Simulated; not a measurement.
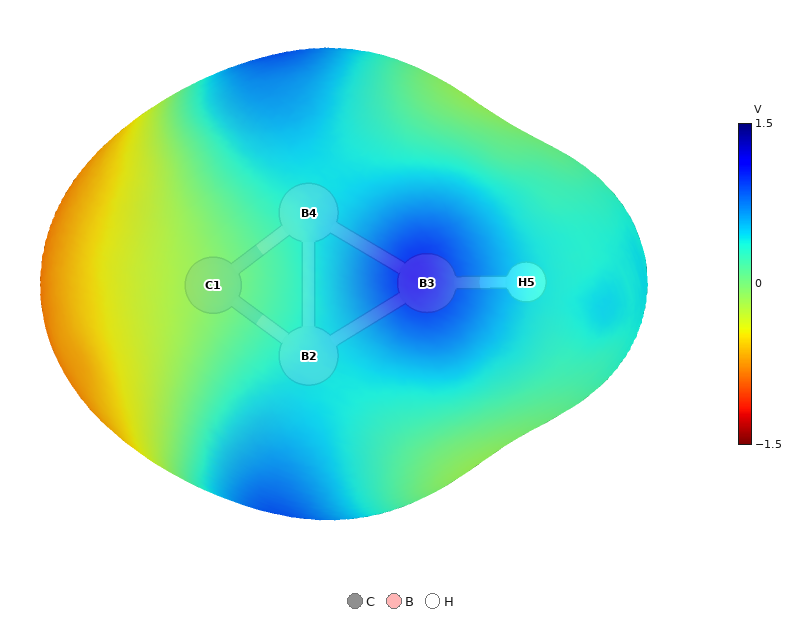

Figure. CHB₃ (SMILES B1B2[C+]=[B-]12). The electrostatic potential painted on the density surface at 0.001 e/bohr³, seen at a tilt; red is negative and blue positive.

Geometry: B3LYP/6-31G*.

The calculation used an electronic-structure code, isolated molecule in a Gaussian basis; Kohn-Sham density functional theory, functional PBE0.

Input file:

```
crystal:
  periodic: [false, false, false]
  atoms:
    - {symbol: C, position_ang: [1.137362, 1.067094, 0.053849]}
    - {symbol: B, position_ang: [0.049131, 0.668463, -0.743431]}
    - {symbol: B, position_ang: [-0.653672, -0.721611, -0.239307]}
    - {symbol: B, position_ang: [0.628051, -0.129711, 0.589638]}
    - {symbol: H, position_ang: [-1.483423, -1.550331, -0.375114]}
basis:
  gaussian: {orbitals: def2-TZVPD}
total_charge: 0
hamiltonian: {xc: pbe0}
output: {forces: true, orbitals: {seedname: orbitals}}
```

Launched as:

```sh
dft run input.yaml --threads 1 --pin off --max-ram 2610MiB --events-out events.jsonl --progress --plain --runs-dir runs
```

**Where is the surface potential most negative and most positive?**

The most negative region (about −0.9 V) lies over C1, the most positive (about +1.0 V) over B3.

**What dipole moment does the calculation give?**

Its dipole moment is 1.46 D.

Run time: the run behind this (5 atoms in its input) took 8.1 s of wall time on one thread of Intel Xeon at 2.5 GHz (Skylake/Cascade Lake). The host was shared, and the program was a development build.
